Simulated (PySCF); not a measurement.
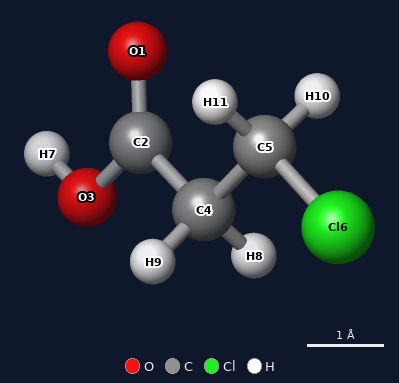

C$_{3}$H$_{5}$ClO$_{2}$, before the relaxation. Style: ball-and-stick. Shown from a free direction.

The start comes from GFN2-xTB.

These are results of PySCF 2.14.0, density-fitted response routines, PBE0-D3(BJ)/def2-SVP geometry optimisation, gas phase, not measurements.

```xyz
11

O     1.4555    0.7530    0.7143
C     1.1493    0.0230   -0.1874
O     2.0479   -0.6012   -0.9551
C    -0.2622   -0.3152   -0.6077
C    -1.2791    0.3956    0.2692
Cl   -2.9333   -0.0181   -0.2482
H     2.9505   -0.3767   -0.6774
H    -0.3865   -1.3987   -0.5491
H    -0.3843   -0.0312   -1.6552
H    -1.1778    0.0948    1.3114
H    -1.1745    1.4774    0.1936
```

What does the optimiser find from here?

Answer. The largest moves after the best rigid fit, 0.060 Å, are those of O1 and H7. Largest moves by element: O 0.060 Å, H 0.060 Å, C 0.019 Å, Cl 0.010 Å. Near-neighbour distances that change, for instance: C4–H8 1.092 → 1.102 Å, C4–C5 1.519 → 1.512 Å, C2–C4 1.511 → 1.504 Å. Among the angles between lasting bonds that change: C2–O3–H7 110.7° → 106.6°. Over 8 geometry steps the energy falls by 0.46 kcal/mol. Largest force component: 0.58 eV/Å at the start, 0.0059 eV/Å at the end. The run took about 60 core-seconds on a shared host.

The structure at the end:

```xyz
11

O     1.4563    0.7909    0.6681
C     1.1507    0.0230   -0.2064
O     2.0503   -0.6349   -0.9448
C    -0.2598   -0.3124   -0.6083
C    -1.2729    0.3853    0.2705
Cl   -2.9343   -0.0079   -0.2493
H     2.9243   -0.3597   -0.6265
H    -0.3878   -1.4060   -0.5746
H    -0.3963   -0.0305   -1.6653
H    -1.1699    0.0796    1.3197
H    -1.1553    1.4754    0.2251
```

After the run, drawn alike:

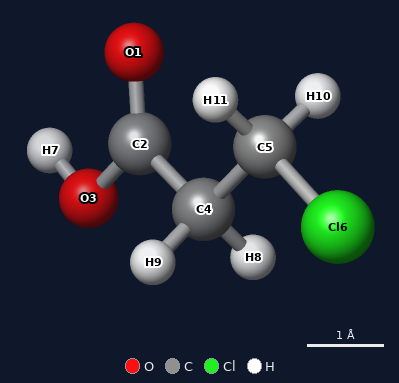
